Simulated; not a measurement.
**A homologous series of junctions, from (CH2)2 chain with isocyanide ends, between Au (111) faces with adatoms**

Aim: the decay constant of the conductance with molecular length.

Method: DFT PBE, plane waves, PAW; relaxation of a junction, electrodes held but for their tips, in the first sound run; inputs show where later runs differ.

**1. The structure**

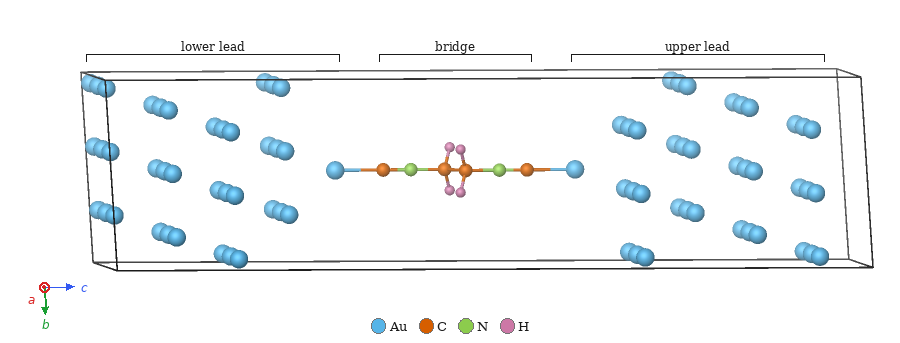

The starting structure, seen from the side, with the c axis across the page (gold blue, carbon orange, nitrogen green, hydrogen pink).

The cell holds 84 atoms: 74 Au, 4 C, 2 N and 4 H. Cell: a = 8.825 Å, b = 8.825 Å, c = 31.173 Å, α = 90.0°, β = 90.0°, γ = 60.0°. Electrodes: Au (111) 3x3 face with an adatom; the apex atoms were set 9.894 Å apart; the free molecule is [C-]#[N+]CC[N+]#[C-]. Regions: lower lead, 37 atoms (37 Au); bridge, 10 atoms (4 C, 2 N and 4 H); upper lead, 37 atoms (37 Au). The structure is stacked along c, and the current runs across the ab planes.

**2. Relaxation of the scattering region, 84 atoms, molecule alkane C2, isocyanide ends, units 2**

The bridge and the electrodes' tips relax, while 72 atoms stay at the lead's spacing, so that the ends still repeat as a lead.

Input file input.yaml:

```yaml
crystal:
  lattice:
    - [8.8246926292, 0.0, 0.0]
    - [4.4123463146, 7.6424079975, 0.0]
    - [0.0, 0.0, 31.1734370939]
  atoms:
    - { symbol: Au, position: [0.722222222, 0.722222222, 0.0] }
    - { symbol: Au, position: [0.722222222, 0.055555556, 0.0] }
    - { symbol: Au, position: [0.722222222, 0.388888889, 0.0] }
    - { symbol: Au, position: [0.055555556, 0.722222222, 0.0] }
    - { symbol: Au, position: [0.055555556, 0.055555556, 0.0] }
    - { symbol: Au, position: [0.055555556, 0.388888889, 0.0] }
    - { symbol: Au, position: [0.388888889, 0.722222222, 0.0] }
    - { symbol: Au, position: [0.388888889, 0.055555556, 0.0] }
    - { symbol: Au, position: [0.388888889, 0.388888889, 0.0] }
    - { symbol: Au, position: [0.833333333, 0.833333333, 0.077045631] }
    - { symbol: Au, position: [0.833333333, 0.166666667, 0.077045631] }
    - { symbol: Au, position: [0.833333333, 0.5, 0.077045631] }
    - { symbol: Au, position: [0.166666667, 0.833333333, 0.077045631] }
    - { symbol: Au, position: [0.166666667, 0.166666667, 0.077045631] }
    - { symbol: Au, position: [0.166666667, 0.5, 0.077045631] }
    - { symbol: Au, position: [0.5, 0.833333333, 0.077045631] }
    - { symbol: Au, position: [0.5, 0.166666667, 0.077045631] }
    - { symbol: Au, position: [0.5, 0.5, 0.077045631] }
    - { symbol: Au, position: [0.944444444, 0.944444444, 0.154091261] }
    - { symbol: Au, position: [0.944444444, 0.277777778, 0.154091261] }
    - { symbol: Au, position: [0.944444444, 0.611111111, 0.154091261] }
    - { symbol: Au, position: [0.277777778, 0.944444444, 0.154091261] }
    - { symbol: Au, position: [0.277777778, 0.277777778, 0.154091261] }
    - { symbol: Au, position: [0.277777778, 0.611111111, 0.154091261] }
    - { symbol: Au, position: [0.611111111, 0.944444444, 0.154091261] }
    - { symbol: Au, position: [0.611111111, 0.277777778, 0.154091261] }
    - { symbol: Au, position: [0.611111111, 0.611111111, 0.154091261] }
    - { symbol: Au, position: [0.055555556, 0.055555556, 0.231136892] }
    - { symbol: Au, position: [0.055555556, 0.388888889, 0.231136892] }
    - { symbol: Au, position: [0.055555556, 0.722222222, 0.231136892] }
    - { symbol: Au, position: [0.388888889, 0.055555556, 0.231136892] }
    - { symbol: Au, position: [0.388888889, 0.388888889, 0.231136892] }
    - { symbol: Au, position: [0.388888889, 0.722222222, 0.231136892] }
    - { symbol: Au, position: [0.722222222, 0.055555556, 0.231136892] }
    - { symbol: Au, position: [0.722222222, 0.388888889, 0.231136892] }
    - { symbol: Au, position: [0.722222222, 0.722222222, 0.231136892] }
    - { symbol: Au, position: [0.5, 0.5, 0.302789328] }
    - { symbol: C, position: [0.466682765, 0.499999794, 0.367390821] }
    - { symbol: "N", position: [0.447510918, 0.499999675, 0.404564672] }
    - { symbol: C, position: [0.424319592, 0.499999585, 0.449948186] }
    - { symbol: C, position: [0.575681014, 0.499999613, 0.47300619] }
    - { symbol: "N", position: [0.552489745, 0.499999517, 0.518389708] }
    - { symbol: C, position: [0.533317656, 0.499999693, 0.555563555] }
    - { symbol: H, position: [0.300004143, 0.615602491, 0.458782591] }
    - { symbol: H, position: [0.415606887, 0.384396768, 0.458782608] }
    - { symbol: H, position: [0.699996529, 0.384396825, 0.464171751] }
    - { symbol: H, position: [0.584393236, 0.615602696, 0.464171765] }
    - { symbol: Au, position: [0.5, 0.5, 0.620165041] }
    - { symbol: Au, position: [0.277777778, 0.277777778, 0.691817477] }
    - { symbol: Au, position: [0.277777778, 0.611111111, 0.691817477] }
    - { symbol: Au, position: [0.277777778, 0.944444444, 0.691817477] }
    - { symbol: Au, position: [0.611111111, 0.277777778, 0.691817477] }
    - { symbol: Au, position: [0.611111111, 0.611111111, 0.691817477] }
    - { symbol: Au, position: [0.611111111, 0.944444444, 0.691817477] }
    - { symbol: Au, position: [0.944444444, 0.277777778, 0.691817477] }
    - { symbol: Au, position: [0.944444444, 0.611111111, 0.691817477] }
    - { symbol: Au, position: [0.944444444, 0.944444444, 0.691817477] }
    - { symbol: Au, position: [0.388888889, 0.388888889, 0.768863108] }
    - { symbol: Au, position: [0.388888889, 0.722222222, 0.768863108] }
    - { symbol: Au, position: [0.388888889, 0.055555556, 0.768863108] }
    - { symbol: Au, position: [0.722222222, 0.388888889, 0.768863108] }
    - { symbol: Au, position: [0.722222222, 0.722222222, 0.768863108] }
    - { symbol: Au, position: [0.722222222, 0.055555556, 0.768863108] }
    - { symbol: Au, position: [0.055555556, 0.388888889, 0.768863108] }
    - { symbol: Au, position: [0.055555556, 0.722222222, 0.768863108] }
    - { symbol: Au, position: [0.055555556, 0.055555556, 0.768863108] }
    - { symbol: Au, position: [0.5, 0.5, 0.845908739] }
    - { symbol: Au, position: [0.5, 0.833333333, 0.845908739] }
    - { symbol: Au, position: [0.5, 0.166666667, 0.845908739] }
    - { symbol: Au, position: [0.833333333, 0.5, 0.845908739] }
    - { symbol: Au, position: [0.833333333, 0.833333333, 0.845908739] }
    - { symbol: Au, position: [0.833333333, 0.166666667, 0.845908739] }
    - { symbol: Au, position: [0.166666667, 0.5, 0.845908739] }
    - { symbol: Au, position: [0.166666667, 0.833333333, 0.845908739] }
    - { symbol: Au, position: [0.166666667, 0.166666667, 0.845908739] }
    - { symbol: Au, position: [0.611111111, 0.611111111, 0.922954369] }
    - { symbol: Au, position: [0.611111111, 0.944444444, 0.922954369] }
    - { symbol: Au, position: [0.611111111, 0.277777778, 0.922954369] }
    - { symbol: Au, position: [0.944444444, 0.611111111, 0.922954369] }
    - { symbol: Au, position: [0.944444444, 0.944444444, 0.922954369] }
    - { symbol: Au, position: [0.944444444, 0.277777778, 0.922954369] }
    - { symbol: Au, position: [0.277777778, 0.611111111, 0.922954369] }
    - { symbol: Au, position: [0.277777778, 0.944444444, 0.922954369] }
    - { symbol: Au, position: [0.277777778, 0.277777778, 0.922954369] }
kpoints:
  mp_grid: { grid: [2, 2, 1] }
scf:
  occupations: { method: fermi_dirac, width: 0.1 }
hamiltonian:
  xc: pbe
relax:
  constraints:
    - { sites: [0, 1, 2, 3, 4, 5, 6, 7, 8, 9, 10, 11, 12, 13, 14, 15, 16, 17, 18, 19, 20, 21, 22, 23, 24, 25, 26, 27, 28, 29, 30, 31, 32, 33, 34, 35, 48, 49, 50, 51, 52, 53, 54, 55, 56, 57, 58, 59, 60, 61, 62, 63, 64, 65, 66, 67, 68, 69, 70, 71, 72, 73, 74, 75, 76, 77, 78, 79, 80, 81, 82, 83] }
  f_tol: 0.05
  max_steps: 35
```

Command:

```console
$ dft run input.yaml --threads 16 --pin off --max-ram 61440MiB --backend cuda --events-out ev --progress --plain --runs-dir out --max-vram 78GiB
```

Numbers of over 12 decimals in the logs are rounded to 6 here.

The program printed:

```text
Warning: the atoms were moved onto the symmetric positions of the space group found under crystal.symmetry.tolerance 1.0e-5 (fractional; no operation is sought that the atoms, as they stand in a round, miss by more than twice it, and no atom is moved by as much as it), and the run uses the moved positions. Before a round's move an operation carried an atom to 5.96e-6 Å from where it should land, the largest such dist [...]
[...]
SCF 1 converged in 8 iterations: F = -974875.084160 eV  dr2 = 5.47e-6
[...]
SCF 2 converged in 5 iterations: F = -974875.156572 eV  dr2 = 4.91e-5
[...]
SCF 3 converged in 6 iterations: F = -974875.183347 eV  dr2 = 1.26e-6
[...]
SCF 4 converged in 5 iterations: F = -974875.189294 eV  dr2 = 1.83e-6
[...]
SCF 5 converged in 5 iterations: F = -974875.191883 eV  dr2 = 1.43e-6
[...]
SCF 6 converged in 7 iterations: F = -974875.194872 eV  dr2 = 1.07e-8
[...]
SCF 7 converged in 7 iterations: F = -974875.195409 eV  dr2 = 2.62e-8
[...]
SCF converged after 7 iterations
[...]
- { symbol: Au, position: [0.611111111, 0.277778, 0.154091] }
    - { symbol: Au, position: [0.611111111, 0.611111, 0.154091] }
    - { symbol: Au, position: [0.055556, 0.055556, 0.231137] }
    - { symbol: Au, position: [0.055556, 0.388889, 0.231137] }
    - { symbol: Au, position: [0.055556, 0.722222, 0.231137] }
    - { symbol: Au, position: [0.388889, 0.055556, 0.231137] }
    - { symbol: Au, position: [0.388889, 0.388889, 0.231137] }
    - { symbol: Au, position: [0.388889, 0.722222, 0.231137] }
    - { symbol: Au, position: [0.722222, 0.055556, 0.231137] }
    - { symbol: Au, position: [0.722222, 0.388889, 0.231137] }
    - { symbol: Au, position: [0.722222, 0.722222, 0.231137] }
    - { symbol: Au, position: [0.500330, 0.499729, 0.302613] }
    - { symbol: C, position: [0.485785, 0.499852, 0.365374] }
    - { symbol: N, position: [0.468115, 0.499899, 0.402898] }
    - { symbol: C, position: [0.428721, 0.500010, 0.447031] }
    - { symbol: C, position: [0.571279, 0.499990, 0.475924] }
    - { symbol: N, position: [0.531885, 0.500101, 0.520056] }
    - { symbol: C, position: [0.514215, 0.500148, 0.557581] }
    - { symbol: H, position: [0.301179, 0.616291, 0.453841] }
    - { symbol: H, position: [0.417299, 0.383838, 0.453864] }
    - { symbol: H, position: [0.698821, 0.383709, 0.469113] }
    - { symbol: H, position: [0.582701, 0.616162, 0.469090] }
    - { symbol: Au, position: [0.499670, 0.500271, 0.620342] }
    - { symbol: Au, position: [0.277778, 0.277778, 0.691817] }
    - { symbol: Au, position: [0.277777778, 0.611111, 0.691817] }
    - { symbol: Au, position: [0.277778, 0.944444, 0.691817] }
    - { symbol: Au, position: [0.611111111, 0.277778, 0.691817] }
    - { symbol: Au, position: [0.611111111, 0.611111, 0.691817] }
    - { symbol: Au, position: [0.611111111, 0.944444, 0.691817] }
    - { symbol: Au, position: [0.944444, 0.277778, 0.691817] }
    - { symbol: Au, position: [0.944444, 0.611111, 0.691817] }
    - { symbol: Au, position: [0.944444, 0.944444, 0.691817] }
    - { symbol: Au, position: [0.388889, 0.388889, 0.768863] }
    - { symbol: Au, position: [0.388889, 0.722222, 0.768863] }
    - { symbol: Au, position: [0.388889, 0.055556, 0.768863] }
    - { symbol: Au, position: [0.722222, 0.388889, 0.768863] }
    - { symbol: Au, position: [0.722222, 0.722222, 0.768863] }
    - { symbol: Au, position: [0.722222, 0.055556, 0.768863] }
    - { symbol: Au, position: [0.055556, 0.388889, 0.768863] }
    - { symbol: Au, position: [0.055556, 0.722222, 0.768863] }
    - { symbol: Au, position: [0.055556, 0.055556, 0.768863] }
    - { symbol: Au, position: [0.5, 0.5, 0.845909] }
    - { symbol: Au, position: [0.500000, 0.833333, 0.845909] }
    - { symbol: Au, position: [0.5, 0.166667, 0.845909] }
    - { symbol: Au, position: [0.833333, 0.5, 0.845909] }
    - { symbol: Au, position: [0.833333, 0.833333, 0.845909] }
    - { symbol: Au, position: [0.833333, 0.166667, 0.845909] }
    - { symbol: Au, position: [0.166666667, 0.5, 0.845909] }
    - { symbol: Au, position: [0.166666667, 0.833333, 0.845909] }
    - { symbol: Au, position: [0.166666667, 0.166667, 0.845909] }
    - { symbol: Au, position: [0.611111111, 0.611111, 0.922954] }
    - { symbol: Au, position: [0.611111111, 0.944444, 0.922954] }
    - { symbol: Au, position: [0.611111111, 0.277778, 0.922954] }
    - { symbol: Au, position: [0.944444, 0.611111, 0.922954] }
    - { symbol: Au, position: [0.944444, 0.944444, 0.922954] }
    - { symbol: Au, position: [0.944444, 0.277778, 0.922954] }
    - { symbol: Au, position: [0.277777778, 0.611111, 0.922954] }
    - { symbol: Au, position: [0.277778, 0.944444, 0.922954] }
    - { symbol: Au, position: [0.277778, 0.277778, 0.922954] }
```

It took 16 s on 1 × NVIDIA GB200 with 16 threads of Arm Neoverse V2, shared host; peak memory 1.9 GiB.

Step by step:

| step | energy less that of the first step (eV) | largest force component (eV/Å) |
| --- | --- | --- |
| 1 | 0.0000 | 1.3916 |
| 2 | -0.0724 | 0.4488 |
| 3 | -0.0992 | 0.2345 |
| 4 | -0.1051 | 0.1323 |
| 5 | -0.1077 | 0.0687 |
| 6 | -0.1107 | 0.0673 |
| 7 | -0.1112 | 0.0297 |

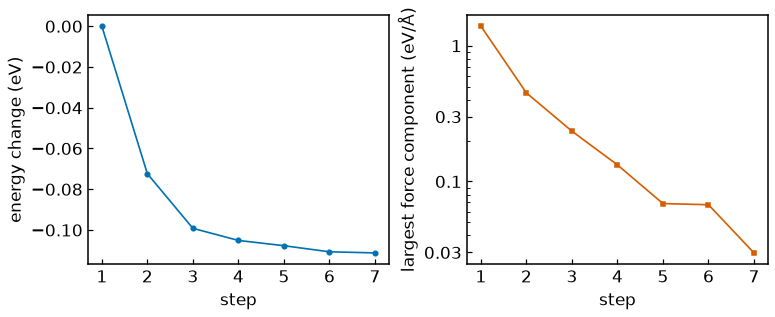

Energy and largest force along the relaxation.

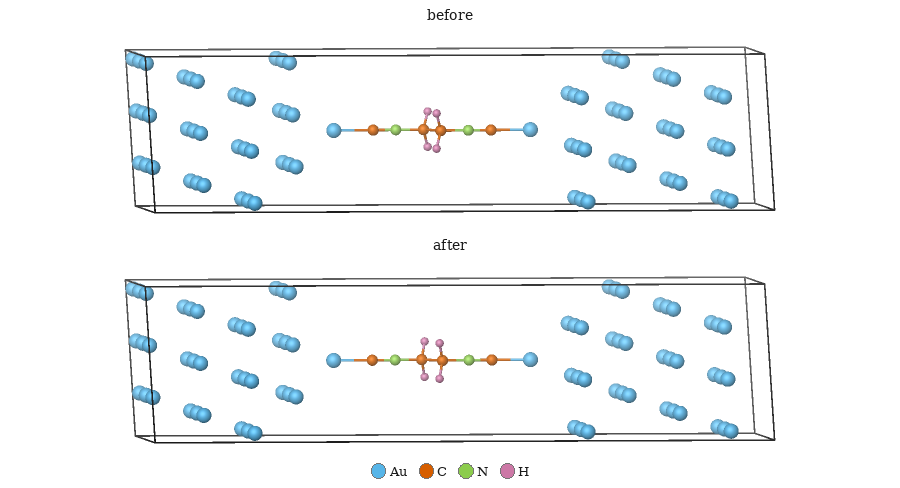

The structure before and after the relaxation, drawn at the same scale.

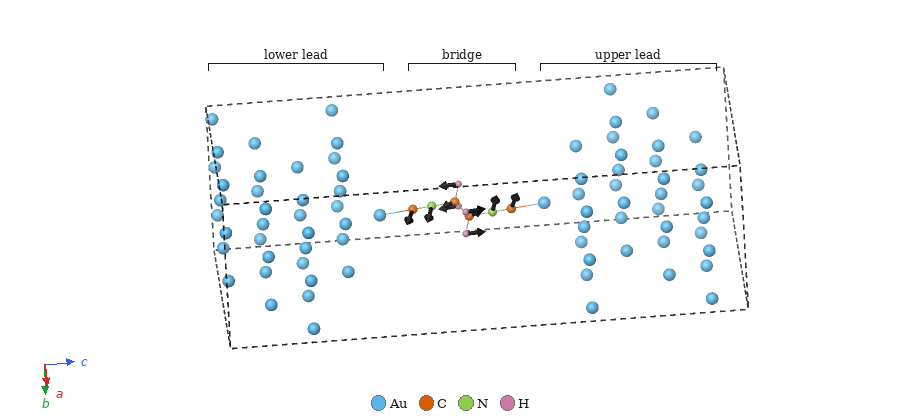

Displacements in the relaxation, exaggerated; the longest in the cell stands for 0.19 Å.

The atoms that moved most (Å):

| atom | dx | dy | dz | length |
| --- | --- | --- | --- | --- |
| N42 | -0.181 | 0.001 | 0.052 | 0.189 |
| N39 | 0.181 | -0.001 | -0.052 | 0.189 |
| C43 | -0.168 | 0.001 | 0.063 | 0.179 |
| C38 | 0.168 | -0.001 | -0.063 | 0.179 |
| H46 | -0.013 | -0.005 | 0.154 | 0.155 |
| H44 | 0.013 | 0.005 | -0.154 | 0.155 |
| H45 | 0.012 | -0.004 | -0.153 | 0.154 |
| H47 | -0.012 | 0.004 | 0.153 | 0.154 |

Numbers from this step:

- energy at zero smearing: -974874.5954 eV

The largest force component on a free atom ends at 0.030 eV/Å, under the limit of 0.05. The apex atoms end 9.90 Å apart, and their nearest bridge atoms lie at 1.96 Å (Au–C) and 1.96 Å (Au–C).

(Continued in part 2 of 5.)

[Logs are printed without paths, hosts, clocks, repeated set-up lines and the standing remarks that a program may print on its own settings, such as how far it seeks lower states.]

[Hosts, paths, dates, database ids (printed as entryN), source tags and the programs' standing remarks are cut or masked in the printed files.]
